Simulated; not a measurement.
# TbTi3, from a guessed structure to a relaxed one, part 2 of 2

Starting from a made-up structure for TbTi3, the aim is the relaxed cell, its shortest contacts and, where a second run follows, its electronic structure.

DFT, PBEsol, plane-wave PAW, default files, scalar-relativistic, ferromagnetic start, cell and ions relaxed at zero pressure (the session's first sound run).

So far: Set-up; Relaxing cell and atoms. The relaxed cell has a = 4.223 Å (conventional setting).

In doubt: a part-filled 4f shell, where there is one, can sit in one of many states, so energies may not be the lowest and differences between runs may mislead; derivatives with an open 4f shell can jump between states, which bears on forces and vibrations.

## (3) Bands of the relaxed cell

A second self-consistent run takes a narrower smearing and the mesh shown in its input; the bands follow along the standard path of the relaxed lattice.

This step: DFT, PBEsol, plane-wave PAW, default files, scalar-relativistic, ferromagnetic start, bands and density of states at the relaxed cell.

The input, input.yaml:

```yaml
crystal:
  lattice:
    - [4.223449337, 0.0, 0.0]
    - [0.0, 4.223449337, 0.0]
    - [0.0, 0.0, 4.223449337]
  atoms:
    - { symbol: Tb, position: [0.0, 0.0, 0.0], spin: 6.0 }
    - { symbol: Ti, position: [0.5, 0.5, 0.0] }
    - { symbol: Ti, position: [0.5, 0.0, 0.5] }
    - { symbol: Ti, position: [0.0, 0.5, 0.5] }
magnetization:
  spin_polarized: true
kpoints:
  mp_grid: { grid: [8, 8, 8] }
  band_path:
    path:
      - [[0.0, 0.0, 0.0], [0.0, 0.5, 0.0], [0.5, 0.5, 0.0], [0.0, 0.0, 0.0], [0.5, 0.5, 0.5], [0.0, 0.5, 0.0]]
      - [[0.5, 0.5, 0.0], [0.5, 0.5, 0.5]]
    npoints: 13
scf:
  occupations: { method: fermi_dirac, width: 0.03 }
  n_extra_bands: 11
hamiltonian:
  xc: pbesol
  pseudopotentials: { kind: paw }
output:
  forces: true
  stress: true
  write_bands: true
  dos: { projected: true }
  write_density: true
  write_potential: true
  elf: true
  volumetric_format: npy
```

On the command line:

```sh
dft run input.yaml --threads 4 --pin off --max-ram 10240MiB --backend cpu --events-out ev --progress --plain --runs-dir out
```

Numbers of over 12 decimals in the logs are rounded to 6 here.

The program printed:

```text
Tb: projections on atomic orbitals take those of the free atom [Kr 4d10] 4f9 5s2 5p6 5d0 6s2, of charge +0.00 (hamiltonian.pseudopotentials.projection_atoms); the dataset's partial waves leave at most 4.5e-4 of an orbital's norm unspanned inside its sphere
[...]
Crystal: 4 atoms, lattice volume = 75.336 Å³
Basis set: ecut = 420 eV, 1419 PW (Γ), exchange–correlation on 60×60×60 points (8 copies of the dense FFT grid, shifted against one another)
Bands: 39, of which v1, the nominal top of the filled ones, is band 28 counted from 1 (27 counted from 0)
Symmetry: 48 space group operations
[...]
k-points: 35 of 512
[...]
Starting moments: Σ|m| = 6 μB on 1 of 4 sites
[...]
SCF iter   1: F=—  HF=-17261.633806 eV  |F-HF|=—  |Δ(HF+E_count)|=         —  Δρ=4.21e-2 (↑2.85e-2 ↓4.21e-2)  dr2=3.33e0  dr2_m=8.01e-2  M=5.997 μB ∫|m|=6.067 μB  β_m=0.30  ethr=3.10e-3  ⟨swp⟩=5.7  Hψ=9805  notcnv=0
[...]
SCF iter   6: F=—  HF=-17258.008979 eV  |F-HF|=—  |Δ(HF+E_count)|=         —  Δρ=3.32e-3 (↑5.38e-4 ↓3.32e-3)  dr2=1.85e-3  dr2_m=1.91e-3  M=6.217 μB ∫|m|=6.304 μB  β_m=0.80  ethr=1.21e-5  ⟨swp⟩=2.8  Hψ=5365  notcnv=0  defer=166
[...]
iteration 6: the lowest order of the open f orbitals that was found in this iteration's bands is taken; no other order was found there
SCF iter   7: F=—  HF=-17258.028411 eV  |F-HF|=—  |Δ(HF+E_count)|=         —  Δρ=3.02e-2 (↑3.33e-3 ↓3.02e-2)  dr2=7.23e-1  dr2_m=1.57e-1  M=6.526 μB ∫|m|=6.601 μB  β_m=0.80  ethr=3.36e-6  ⟨swp⟩=2.3  Hψ=4535  notcnv=0  defer=142
[...]
SCF iter  21: F=-17258.014118 eV  HF=-17258.014118 eV  |F-HF|=2.80e-8  |Δ(HF+E_count)|=   3.29e-9  Δρ=5.71e-6 (↑6.40e-7 ↓5.71e-6)  dr2=2.65e-8  dr2_m=5.63e-9  M=6.270 μB ∫|m|=6.340 μB  ethr=9.67e-12  ⟨swp⟩=10.3  Hψ=16995  notcnv=0
SCF 1 converged in 21 iterations: F = -17258.014118 eV  dr2 = 2.65e-8
[...]
NSCF: frozen V_eff on 80 k-points
SCF converged after 21 iterations
Magnetization: 6.2702 μB (30.6351 up, 24.3649 down)
Absolute magnetization: 6.3591 μB (∫|ρ↑−ρ↓|, with the PAW one-centre terms)
[...]
Per-site moments (μB) at R_I (Å): [(6.081072, 1.231902), (0.018984, 1.231902), (0.018984, 1.231902), (0.018984, 1.231902)]
Free energy (F): -17258.014118 eV
[...]
Internal energy: -17257.977143 eV  (E = F + TS)
E sigma→0 (E₀):  -17257.995630 eV
Entropy (-TS):   -0.036975 eV (-9.244 meV/atom)
Fermi energy:    14.513681 eV
[...]
--- Stress (GPa, compression-positive) ---
       -0.154768       0.000000       0.000000
        0.000000      -0.154768      -0.000000
        0.000000      -0.000000      -0.154768
  P = ⅓ Tr σ = -0.1548 GPa (-1.548 kbar)
--- Band table (eV; the first three rows and the last of 70) ---
  k-point 0 ↑: bands = [... 24 lower, 11.4993, 11.4993, 12.1834, 12.6578, 12.6578, 12.6578, 15.3688, 15.3688, ... 7 higher]
  k-point 1 ↑: bands = [... 24 lower, 11.6251, 11.6273, 12.2657, 12.7449, 12.7602, 12.7602, 15.2415, 15.4488, ... 7 higher]
  k-point 2 ↑: bands = [... 24 lower, 11.8156, 11.9717, 12.5516, 12.9971, 13.0605, 13.0605, 14.8933, 15.6629, ... 7 higher]
  k-point 34 ↓: bands = [... 24 lower, 14.9206, 14.9206, 14.9206, 15.0146, 15.0146, 15.0146, 15.2745, 15.4312, ... 7 higher]
```

Run time: 23 s. Hardware: 4 threads of Intel Xeon Platinum 8375C at 2.90GHz (Ice Lake), shared host; peak memory 0.59 GiB; 81 s of CPU time.

In the SCF lines HF is the Harris–Foulkes energy and dr2 the Hartree energy of the density residual, in eV; the loop may stop once dr2 is under the threshold and the program's other checks hold. Hψ counts applications of the Hamiltonian.

This step gave:

```
free energy             : -17258.0141 eV
energy at zero smearing : -17257.9956 eV
smearing term TS        : 0.03697 eV
Fermi energy            : 14.51 eV
magnetization           : 6.270 μB
absolute magnetization  : 6.359 μB
site moments            : 6.081, 0.01898, 0.01898, 0.01898 μB
pressure                : -0.1548 GPa
```

From bands.tsv, the bands that come nearest the Fermi level along the path, at its corners, in eV from the Fermi level:

```tsv
point	band_29_up	band_31_up	band_32_up	band_21_dn	band_22_dn	band_23_dn	band_24_dn	band_25_dn
Γ	-1.86	0.86	0.86	-1.73	-1.73	0.06	0.13	0.13
X	-0.51	-0.08	-0.08	-0.41	-0.36	-0.36	-0.30	-0.30
M	-0.42	-0.05	-0.02	-0.50	-0.50	-0.26	-0.26	0.01
Γ	-1.86	0.86	0.86	-1.73	-1.73	0.06	0.13	0.13
R	0.52	0.78	0.78	0.10	0.10	0.10	0.41	0.41
X	-0.51	-0.08	-0.08	-0.41	-0.36	-0.36	-0.30	-0.30
M	-0.42	-0.05	-0.02	-0.50	-0.50	-0.26	-0.26	0.01
R	0.52	0.78	0.78	0.10	0.10	0.10	0.41	0.41
```

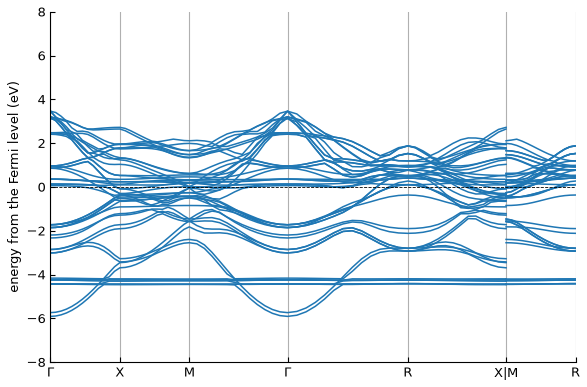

Bands along the path. 32 bands lie wholly below the window drawn.

Site moment by atom:

```
atom  site moment (μB)
 Tb1              6.08
 Ti2              0.02
 Ti3              0.02
 Ti4              0.02
```

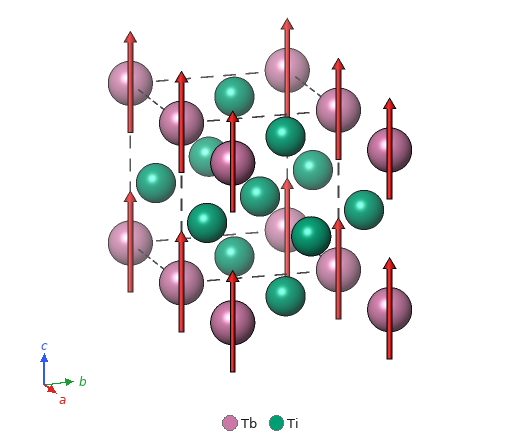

Site moment as arrows, the longest 6.08 μB. Up and down stand for the sign. Arrows give size and sign along the axis of quantisation, drawn up and down the page. 2×1×1 cells are drawn. Some periodic images of atoms are drawn too.

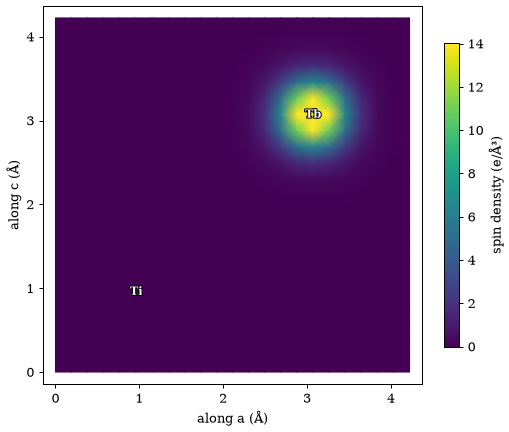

Spin density in the ac plane at fractional y = 0.000, with atoms of Tb and Ti within 0.2 Å of it. The map starts off the cell's origin, so that atoms lie inside it.

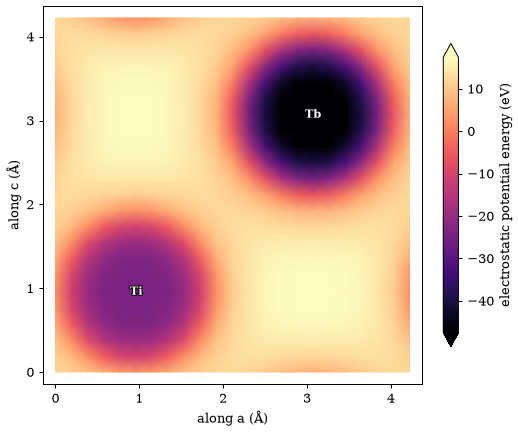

Electrostatic potential energy in the ac plane at fractional y = 0.000, with atoms of Tb and Ti within 0.2 Å of it. With pseudopotentials it is smooth inside the atoms' cores, unlike the true potential. The map starts off the cell's origin, so that atoms lie inside it.

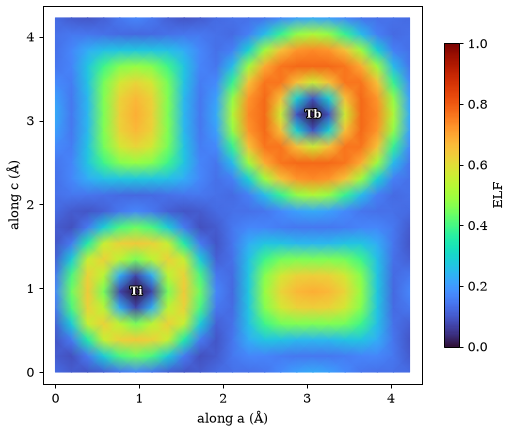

ELF in the ac plane at fractional y = 0.000, with atoms of Tb and Ti within 0.2 Å of it. It is the smooth field of the valence electrons, not physical close to the nuclei. The map starts off the cell's origin, so that atoms lie inside it.

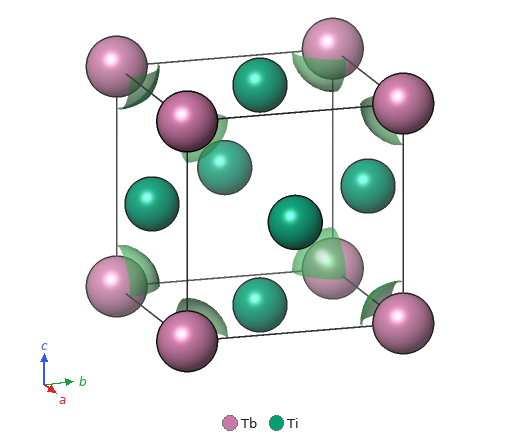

Surface of ELF = 0.71.

## (4) Results

| Item | Value |
| --- | --- |
| space group, relaxed | Pm-3m |
| conventional cell | a = 4.223, b = 4.223, c = 4.223 Å; α = 90.0°, β = 90.0°, γ = 90.0° |
| volume per atom | 18.83 Å³ (guess 18.72) |
| total moment | 5.99 μB in the cell of 4 atoms |

What this shows: TbTi3 relaxes to Pm-3m with a = 4.223, b = 4.223 and c = 4.223 Å. The guessed volume was near the relaxed one. The space group Pm-3m was held in the relaxation, so the end point is a stationary structure within it and may be a saddle against distortions or other arrangements. The input starts from parallel moments, and no other start was typed. The f shell may be open and has no Hubbard U, so its place in energy and the volume are uncertain. The electronic state may lie above the lowest one. Bands cross the Fermi level, so it is a metal or semimetal at this level. On the 8×8×8 mesh with the narrower smearing (relaxed on 6×6×6) the forces vanish, as symmetry may demand, and the largest stress component is 0.155 GPa, against the relaxation's thresholds of 0.015 eV/Å and 0.05 GPa. The cutoff wasn't tested. Spin-orbit coupling is left out, which can matter for elements this heavy. No dispersion term is used, so weakly bound directions may come out too long. Nothing here tests whether the compound is stable against decomposition.

[Logs are printed without paths, hosts, clocks, repeated set-up lines and the standing remarks that a program may print on its own settings, such as how far it seeks lower states.]

[Hosts, paths, dates, database ids (printed as entryN), source tags and the programs' standing remarks are cut or masked in the printed files.]
